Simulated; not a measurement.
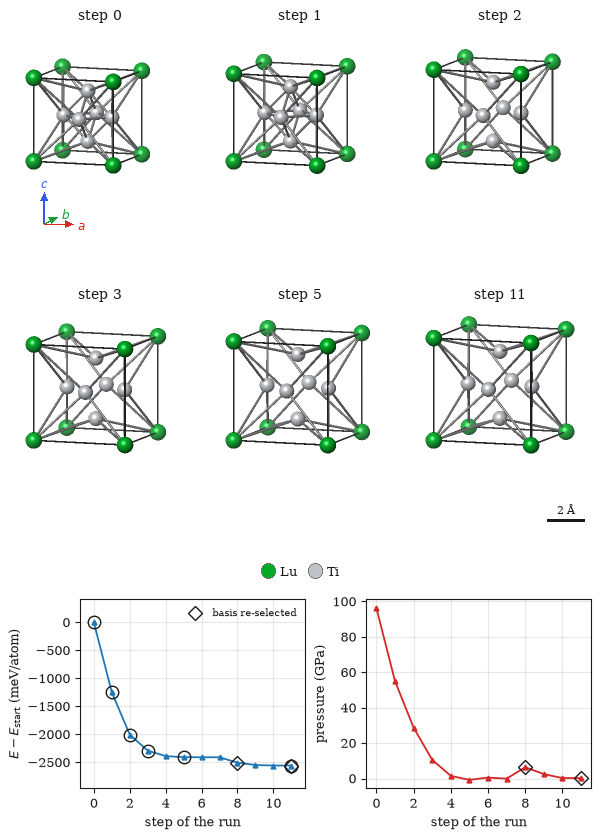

Frames of a relaxation of crystalline LuTi₆ (a generated structure, set up in Pm-3m) (coarse preliminary run), marked on the history of the run. Style: ball-and-stick. Shown: the cell of the calculation, slightly off an axis.

These are results of DFT PBE, scalar-relativistic, plane waves, PAW, not measurements. (plane-wave cutoff 420 eV; k-point mesh 4 × 4 × 4; occupations gaussian; smearing width 0.1 eV; no spin polarisation; cell and atoms relaxed; force threshold 0.04 eV/Å; at most 70 steps)

What happens along the run?

The energy falls by 2557 meV per atom in 9 accepted moves (11 points after the start). Largest force component: 9.4 eV/Å at the start, 0.04 eV/Å at the end. Pressure: 96.32 GPa at the start and 0.21 GPa at the end. At 2 points the geometry stayed and the basis and grid were re-selected for the new cell (energy shift of 97.2 meV per atom at most each time). The largest moves relative to the cell, 0.14 Å, are those of Ti atoms. Lu stays in place. The volume changes by +83.6 %, with a = b = c 4.664 → 5.710 Å (+22.4 %). Near-neighbour distances that change, for instance: Ti–Ti 2.821 → 3.744 Å, Lu–Ti 3.424 → 4.156 Å, Ti–Ti 1.995 → 2.648 Å, Ti–Ti 1.842 → 1.966 Å. Near contacts open: Ti–Ti (2.00 → 2.65 Å). Bond angles that change, for instance: Lu–Ti–Lu 148.8° → 152.6°. The space group stays Pm-3m (No. 221). The run took 87 s on 1 thread of Arm Neoverse V2, on a shared host, peak memory 0.46 GiB. Energy changes below include the shifts from bases selected anew. From step 0 to 1: Ti atoms move most (0.04 Å), volume +15.5 %, energy −1251 meV per atom. From step 1 to 2: Ti atoms move most (0.05 Å), volume +14.7 %, energy −753 meV per atom. From step 2 to 3: Ti atoms move most (0.02 Å), volume +14.3 %, energy −287 meV per atom. From step 3 to 5: Ti atoms move most (0.06 Å), volume +9.8 %, energy −117 meV per atom. From step 5 to 11: volume +10.5 %, energy −149 meV per atom.
